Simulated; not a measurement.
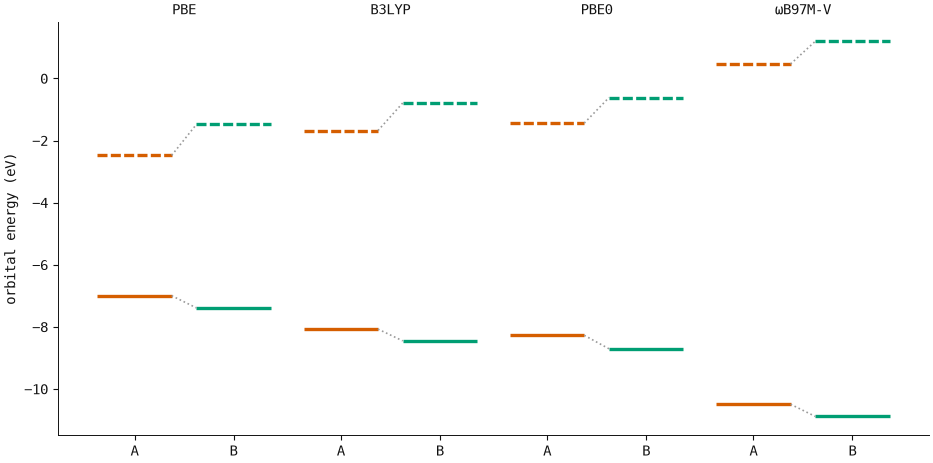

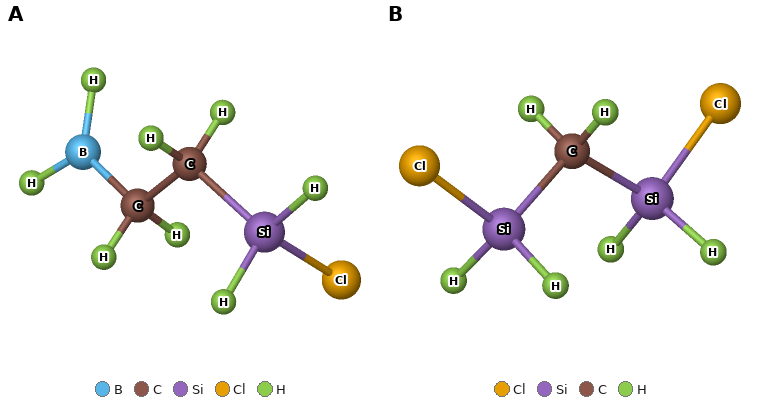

One change: A, C₂H₈BClSi (SMILES BCC[SiH2]Cl), becomes B, CH₆Cl₂Si₂ (SMILES Cl[SiH2]C[SiH2]Cl). CH₄B (bound through C) on C is replaced by SiH₂Cl (bound through Si). HOMO (solid) and LUMO (dashed) computed in def2-TZVPP at PBE0-D4/def2-TZVP geometries, both minima by their frequencies, gas phase. Empty levels above zero depend strongly on the basis.

What does the change do to HOMO and LUMO?

PBE: the HOMO falls by 0.39 eV, the LUMO rises by 1.00 eV, and the separation goes from 4.52 to 5.91 eV. B3LYP: the HOMO falls by 0.38 eV, the LUMO rises by 0.89 eV, and the separation goes from 6.39 to 7.66 eV. PBE0: the HOMO falls by 0.43 eV, the LUMO rises by 0.82 eV, and the separation goes from 6.83 to 8.09 eV. ωB97M-V: the HOMO falls by 0.39 eV, the LUMO rises by 0.73 eV, and the separation goes from 10.96 to 12.08 eV.

Do the functionals agree on the effect?

They agree on the direction for both levels; the HOMO shift lies between −0.43 and −0.38 eV and the LUMO shift between 0.73 and 1.00 eV, while the separations themselves differ by up to 6.4 eV between functionals.

Caveats: one conformer of each flexible molecule.
